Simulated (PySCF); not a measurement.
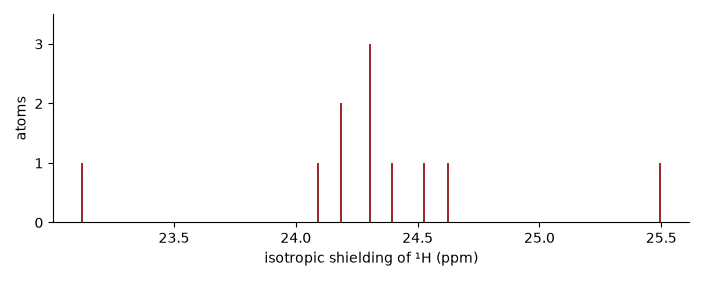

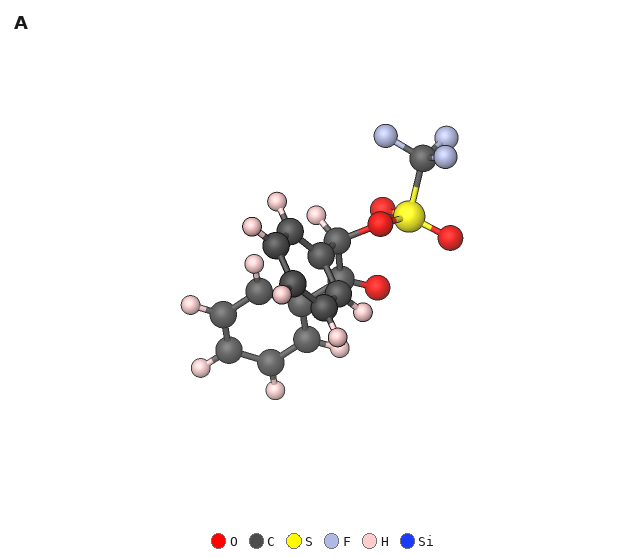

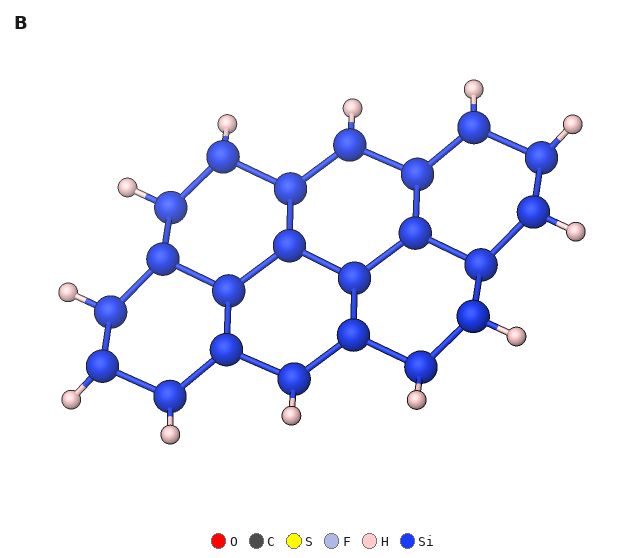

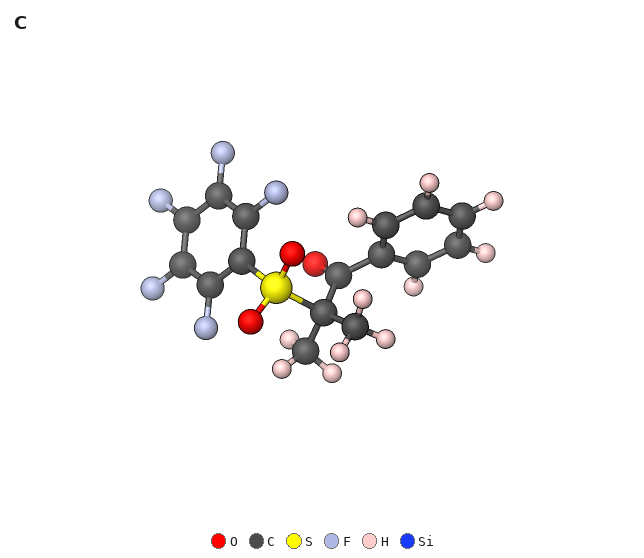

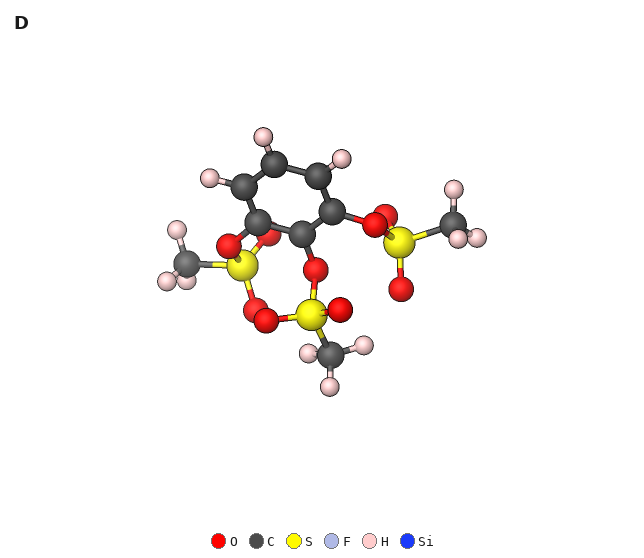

The sticks are computed shieldings of one of the molecules, for one fixed geometry (GFN2-xTB) without averaging over rotations. Low shielding means a high chemical shift. Method: GIAO KT3/pcSseg-1 NMR shielding, non-relativistic, gas phase (PySCF 2.14.0).

Match the spectrum to a structure.

A, `O=C(c1ccccc1)[C@H](OS(=O)(=O)C(F)(F)F)c1ccccc1`. Its 11 H atoms give lines at 23.12, 24.09, 24.19 (2 atoms), 24.31 (3 atoms), 24.39, 24.53, 24.62, 25.50 ppm.

The geometry is semi-empirical. Around Si such bond lengths and angles can be off by a tenth of an ångström or more and by several degrees, and values that hang on the shape move with them.

Time and hardware: 4 timed runs behind this (KT3/pcSseg-1 NMR shielding; inputs of 33 to 36 atoms) needed 22 s to 1.8 min of wall time each, on 1 to 2 threads of Arm Neoverse N1 or Arm Neoverse V2. The hosts were shared with other jobs.
